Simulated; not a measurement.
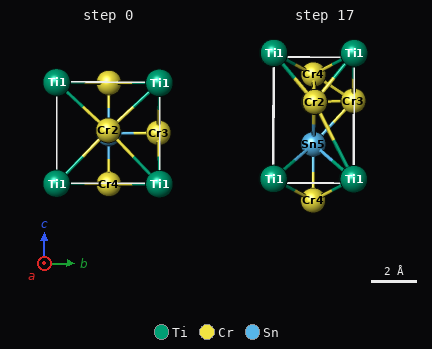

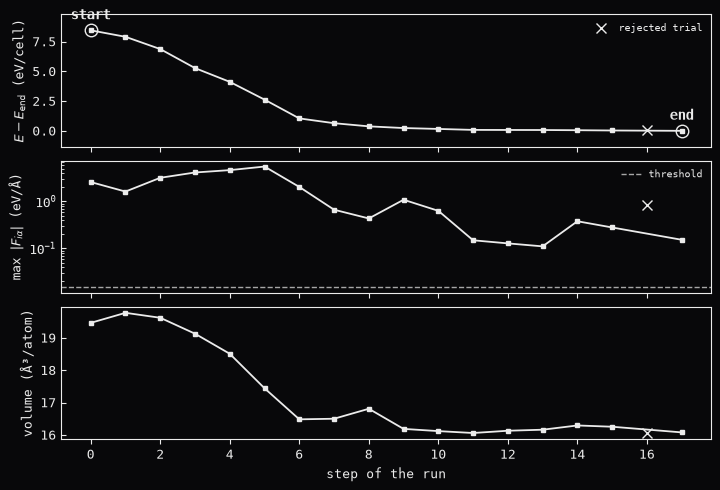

First and last geometry of a relaxation of a crystal of TiCr3Sn (built on the cubic perovskite type) (coarse preliminary run), with the history of the run. Style: ball-and-stick. Shown: the cell of the calculation, along the a axis.

The calculation used DFT PBE, scalar-relativistic, plane waves, PAW. Set-up: plane-wave cutoff 420 eV; k-point mesh 6 × 6 × 6; occupations gaussian; smearing width 0.1 eV; no spin polarisation; cell and atoms relaxed; force threshold 0.015 eV/Å; at most 120 steps.

Question: What do the curves and the structures tell?

Answer: The run was cut off at its time limit before the relaxation converged, so the last structure is only a point on the way. The atom that moves furthest relative to the cell is Sn5 (1.02 Å along −c). Largest moves by element: Sn 1.02 Å, Cr 0.94 Å, Ti 0.21 Å. Cell: a 4.692 → 3.991 Å (−15.0 %), b 4.590 → 3.582 Å (−22.0 %), c 4.520 → 5.623 Å (+24.4 %), α 90.3° → 90.0°, β 90.4° → 90.1°, γ 91.5° → 90.4°. Volume −17.4 %. Near-neighbour distances that change, for instance: Cr2–Cr4 3.174 → 2.118 Å, Cr3–Cr4 3.243 → 2.220 Å, Ti1–Cr3 3.291 → 4.251 Å, Cr3–Cr4 (another image) 3.147 → 2.234 Å. New near contacts form, among them: Cr2–Cr3 (3.22 → 2.39 Å), Cr2–Cr4 (3.15 → 2.58 Å), Cr2–Cr4 (3.17 → 2.12 Å), Cr3–Cr4 (3.15 → 2.23 Å). Bond angles that change, for instance: Sn5–Cr3–Sn5 176.4° → 83.8°, Cr3–Sn5–Cr3 176.4° → 83.8°, Cr2–Sn5–Cr2 172.5° → 93.1°. The space group stays P1 (No. 1). After 16 accepted moves (17 points after the start) the energy has fallen by 8.444 eV per cell of the calculation. The largest force component goes from 2.6 to 0.15 eV/Å. The pressure goes from 3.77 to −0.41 GPa. The line search rejected the trial step at point 16 of the run, counted from 0. Cost: 19 min on 1 thread of Arm Neoverse V1, on a shared host, peak memory 0.63 GiB.

| step | E − E(0), meV/atom | largest force component, eV/Å | pressure, GPa | volume, Å³/atom | note |
| --- | --- | --- | --- | --- | --- |
| 0 | 0.00 | 2.5810 | 3.77 | 19.462 |  |
| 1 | -108.73 | 1.6197 | 0.58 | 19.772 |  |
| 2 | -315.01 | 3.1802 | -0.65 | 19.619 |  |
| 3 | -634.58 | 4.1234 | -0.59 | 19.127 |  |
| 4 | -865.85 | 4.6289 | 2.99 | 18.506 |  |
| 5 | -1164.28 | 5.5149 | 5.44 | 17.440 |  |
| 6 | -1480.09 | 2.0325 | 5.42 | 16.480 |  |
| 7 | -1560.57 | 0.6662 | 2.81 | 16.498 |  |
| 8 | -1613.49 | 0.4341 | -2.38 | 16.807 |  |
| 9 | -1641.89 | 1.0852 | 0.52 | 16.184 |  |
| 10 | -1657.03 | 0.6302 | -2.13 | 16.116 |  |
| 11 | -1673.22 | 0.1490 | 0.61 | 16.058 |  |
| 12 | -1674.35 | 0.1280 | 0.17 | 16.127 |  |
| 13 | -1675.15 | 0.1106 | -0.12 | 16.159 |  |
| 14 | -1678.49 | 0.3785 | -1.11 | 16.291 |  |
| 15 | -1683.03 | 0.2790 | -1.14 | 16.251 |  |
| 16 | -1669.41 | 0.8465 | 0.29 | 16.044 | rejected |
| 17 | -1688.76 | 0.1527 | -0.41 | 16.076 |  |

Limits of the set-up: an element that often carries a moment was run without spin polarisation.
